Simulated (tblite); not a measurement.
# C6H11BO2Si: the cost of one run

Programs: tblite 0.8.0 and PySCF 2.14.0, with density-fitted response routines of our own. Each step states its level of theory. These are calculated values for one molecule in the gas phase, unless marked as measured. Atoms count from 0, in the outputs and in this text.

## Step 1: Starting geometry

21 atoms, charge 0, multiplicity 1; geometry from: force field or distance geometry start.

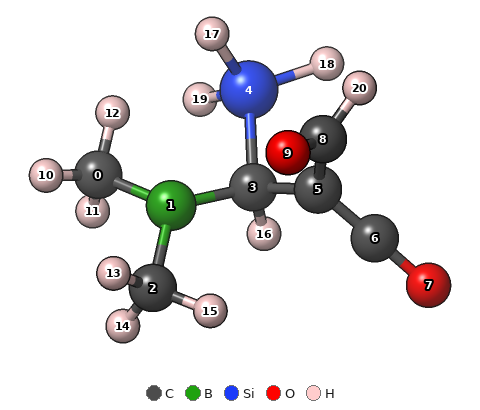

As it starts; carbon dark grey, boron green, silicon blue, oxygen red, hydrogen pink, atoms numbered.

## Step 2: Relaxing the molecule with GFN2-xTB

Job settings and geometry (Å):

```
{"job": {"kind": "relax", "xc": "GFN2-xTB", "basis": "xTB"}, "charge": 0, "multiplicity": 1}
C      2.125500     0.669100    -0.527100
B      0.879800    -0.333300    -0.335100
C      1.356200    -1.876900    -0.260300
C     -0.270800     0.229300     0.595500
Si    -0.434600     2.077000     0.310500
C     -1.569700    -0.434100     0.394400
C     -2.141700    -1.055800     1.380700
O     -2.676700    -1.654300     2.323900
C     -2.285000    -0.445800    -0.877900
O     -2.023300    -1.240100    -1.807600
H      2.725900     0.324400    -1.381000
H      2.692100     0.715000     0.423800
H      1.655400     1.641200    -0.809700
H      1.615900    -2.144800    -1.305300
H      2.251800    -1.941500     0.389100
H      0.481400    -2.440800     0.134900
H      0.058000     0.054100     1.672800
H     -0.454200     2.327900    -1.143100
H     -1.661600     2.571700     0.916200
H      0.753700     2.697400     0.901600
H     -3.087000     0.277100    -0.996700
```

Launch:

```bash
$ OMP_NUM_THREADS=1 python probes_run.py task.json out
```

This one command runs all jobs of the session in turn.

Q: Estimate the wall time and peak memory of this first job on 1 thread of Arm Neoverse V2, shared host.

About 1.8 s, with a peak of 0.18 GiB.
